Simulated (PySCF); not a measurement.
**SiF2: frequency calculation**

SiF2, computed with RKS PBE0-D4/def2-TZVP, density fitting (PySCF 2.14.0).

The geometry comes from this level: PBE0-D4/def2-TZVP.

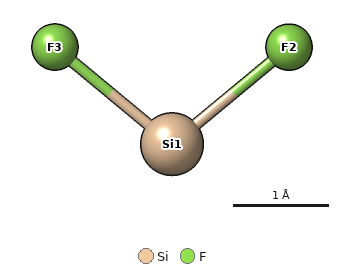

**Figure 1.** The structure (ball-and-stick view, seen on its broad side; atoms are numbered from 1 in the order of the input). Bond lengths as drawn: F–Si 1.60 Å.

## Input file
```python
import json, numpy as np
from pyscf import gto, scf, dft, mp, cc
EV, BOHR = 27.211386245988, 0.529177210903
mol = gto.M(atom="""
Si -1.345224 -1.643565 0.004739
F 0.085608 -1.929487 0.664168
F -0.982526 -1.764594 -1.550463
""", basis="def2-tzvp", charge=0, spin=0, max_memory=8670, verbose=0)
def mean_field(mol, dm=None):
    mf = dft.RKS(mol, xc="pbe0").density_fit()
    mf.conv_tol = 1e-9; mf.grids.level = 4
    mf.kernel(dm0=dm)
    if not mf.converged: mf = mf.newton().run(mf.mo_coeff, mf.mo_occ)
    assert mf.converged
    return mf
def d4(mol):
    from pyscf.dispersion.dftd4 import DFTD4Dispersion
    real = gto.M(atom=[(mol.atom_pure_symbol(i), mol.atom_coord(i)) for i in range(3)], unit='B', charge=mol.charge, spin=None, basis='def2-svp', verbose=0)
    r = DFTD4Dispersion(real, xc="pbe0", atm=True).get_dispersion(grad=True); return r["energy"], r["gradient"]
def energy_and_gradient(mol, dm=None):
    mf = mean_field(mol, dm); e, g = d4(mol)
    return mf, (mf.e_tot + e) * EV, (mf.nuc_grad_method().kernel()[:3] + g) * EV / BOHR
out = {}
from pyscf.hessian import thermo
mf = mean_field(mol); n = mol.natm; h = mf.Hessian().kernel(); x0 = mol.atom_coords()
for i in range(n):
    for a in range(3):
        g = []
        for s in (1, -1):
            x = x0.copy(); x[i, a] += s * 0.005; g.append(d4(mol.set_geom_(x, unit='B', inplace=False))[1])
        h[i, :, a, :] += (g[0] - g[1]) / 0.01
for i in range(n): h[i, i] -= h[i].sum(0)  # translational sum rule: the analytic Hessian lacks the grid's response
w = thermo.harmonic_analysis(mol, h, imaginary_freq=False)['freq_wavenumber']; r = w[w > 0] * 1.239842e-4; T = [298.15, 498.15, 698.15, 898.15]
print("Vibrations: " + " ".join(f"{a:.2f}" for a in w) + f" cm⁻¹, zero-point energy {r.sum() / 2:.6f} eV")
A = [r.sum() / 2 + 8.617333e-5 * t * np.log(1 - np.exp(-r / 8.617333e-5 / t)).sum() for t in T]
out.update(energy=(mf.e_tot + d4(mol)[0]) * EV, converged=True, hessian=(h.transpose(0, 2, 1, 3).reshape(3 * n, -1) * EV / BOHR**2).round(5).tolist(), temperatures=T, free_energy=A)
out['s2'] = mf.spin_square()[0]; out['nelec'] = mol.nelec
print(f"Total energy {out['energy']:.6f} eV, <S^2> {out['s2']:.4f}")
json.dump(out, open("out.json", "w"), default=float)
```

Run on 4 threads of Intel Xeon @ 2.50GHz, 180 GiB of memory available, shared host.

Run as:
```bash
OMP_NUM_THREADS=4 python run.py
```

## Log
```
Vibrations: 339.56 855.63 870.74 cm⁻¹, zero-point energy 0.128071 eV
Total energy -13308.035309 eV, <S^2> 0.0000
```

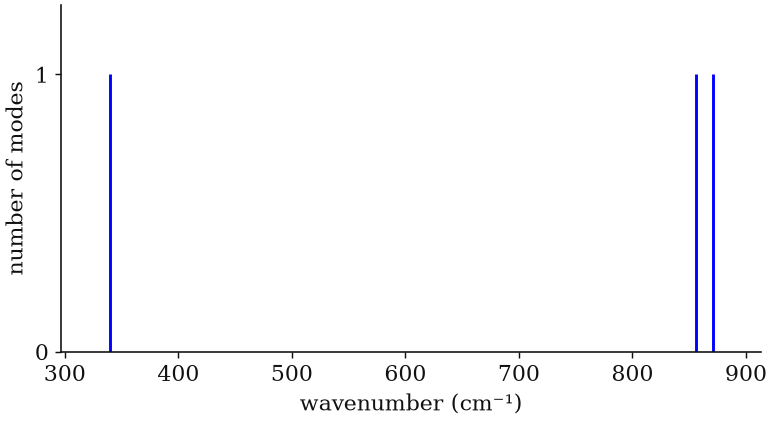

**Figure 2.** Harmonic vibrational wavenumbers from the force constants; neighbouring modes closer than 3 cm⁻¹ are counted in one stick. 3 modes from 340 to 871 cm⁻¹, none imaginary.

## Key numbers

```json
{"quantity": "outcome", "value": "converged"}
{"quantity": "total energy", "value": "−13308.0353 eV"}
{"quantity": "wall time", "value": "77 s (CPU time 2.3 min)"}
{"quantity": "peak memory", "value": "1.3 GiB"}
```
